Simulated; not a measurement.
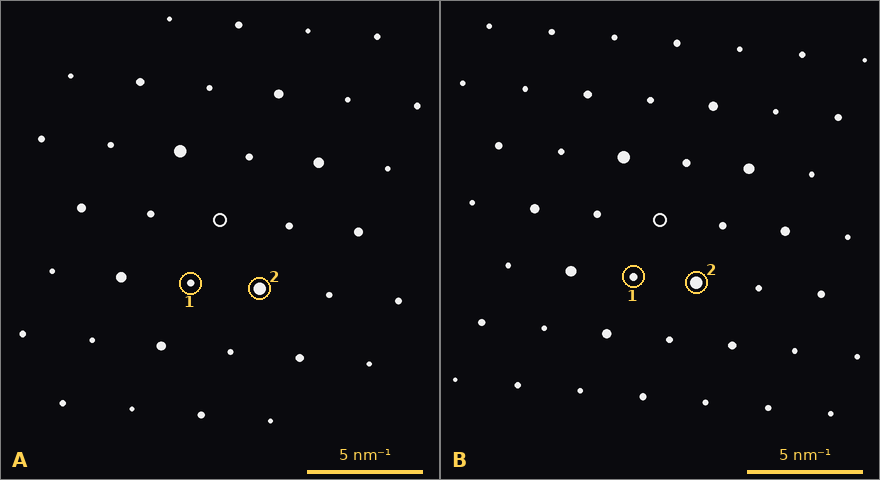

Kinematic electron diffraction patterns (300 kV, B = 0.5 Å², same scale) along [111] of the run's own cell, for the start and the end of one relaxation of KLaP2 with DFT, PAW plane waves, pbe. k mesh 7×7×7. The start is a generated model structure, and the relaxation ends in the nearest stationary point of its symmetry, not necessarily the ground state. Spot 1 is -1 0 1 and spot 2 is 0 -1 1 in both.

Start structure:

```
CELL_PARAMETERS angstrom
4.02412 0.00000 0.00000
-2.01206 3.48499 0.00000
-2.01206 1.16166 6.78299
ATOMIC_POSITIONS crystal
K 0.00000 0.00000 0.00000
La 0.50000 0.50000 0.50000
P 0.24000 0.76000 0.72000
P 0.76000 0.24000 0.28000
```

**Which pattern belongs to the start structure, and which to the relaxed one?**

A is the start: its cell gives d(1) = 3.297 Å, d(2) = 2.875 Å and an angle of 55.0°. B is the relaxed structure, with d(1) = 3.646 Å (+10.6 %), d(2) = 3.168 Å (+10.2 %) and 54.9°.

**What did the relaxation do to the structure and the energy?**

The volume changed by +33.7 % to 31.79 Å³ an atom; with the mean shift removed, the atoms moved by up to 0.19 Å relative to the cell (P most); the space group stayed R-3m (No. 166); the free energy fell by 310 meV an atom. Relaxed cell: a = 4.458 Å, b = 4.458 Å, c = 7.824 Å, α = 73.45°, β = 106.55°, γ = 120.00°.

Timing: the run behind this (4 atoms in its input) needed 89 s of wall time on 2 threads of Arm Neoverse N1, with a peak memory of 0.49 GiB. Launch command: `dft run input.yaml --threads 2 --pin off --max-ram 2560MiB --backend cpu --events-out ev --progress --plain --runs-dir out`. The host was shared, so the time is rough. The program was a development build.
